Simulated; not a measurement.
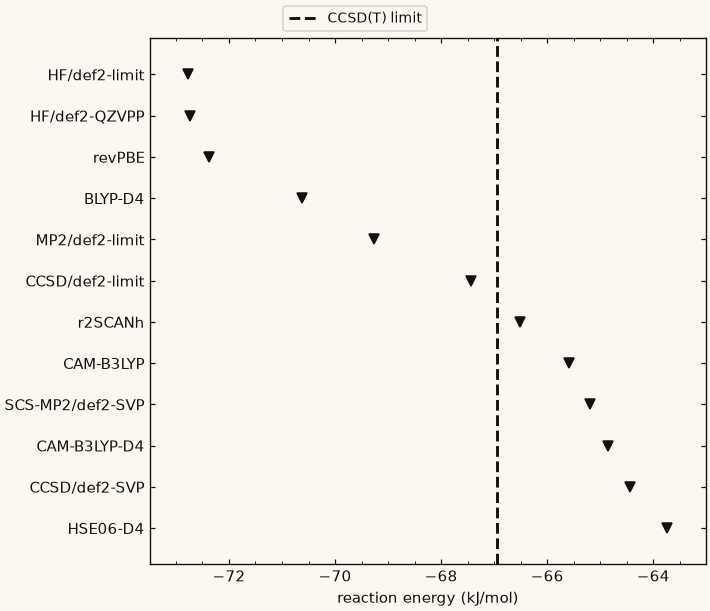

Electronic reaction energy of BSi₂NH₇F (B[SiH2]N[SiH2]F) + AlSi₂H₇ ([AlH2][SiH2][SiH3]) → BSi₃H₉ (B[SiH2][SiH2][SiH3]) + AlSiNH₅F (F[SiH2][NH][AlH2]) (SMILES in brackets) at several levels (functionals in def2-TZVPP unless a basis is named), isolated molecules at PBE0-D4 triple-zeta geometries, minima by their frequencies, no zero-point or thermal terms. The line is frozen-core CCSD(T) at the basis limit (MP2 extrapolated from triple and quadruple zeta, plus CCSD(T) less MP2 in a smaller set). No dispersion term is added to revPBE, r2SCANh and CAM-B3LYP. The distance of SCS-MP2/def2-SVP and CCSD/def2-SVP to the limit includes basis error.

**What range do the values span, the line included?**

From −72.8 kJ/mol (HF/def2-limit) to −63.7 kJ/mol (HSE06-D4).

**Which level comes closest to the line (CCSD(T) limit), and which misses most?**

Closest r2SCANh (−66.5 kJ/mol) and CCSD/def2-limit (−67.4 kJ/mol), against −67.0 kJ/mol; farthest HF/def2-limit (−72.8 kJ/mol).

Known limits of this run: one conformer of each flexible molecule.
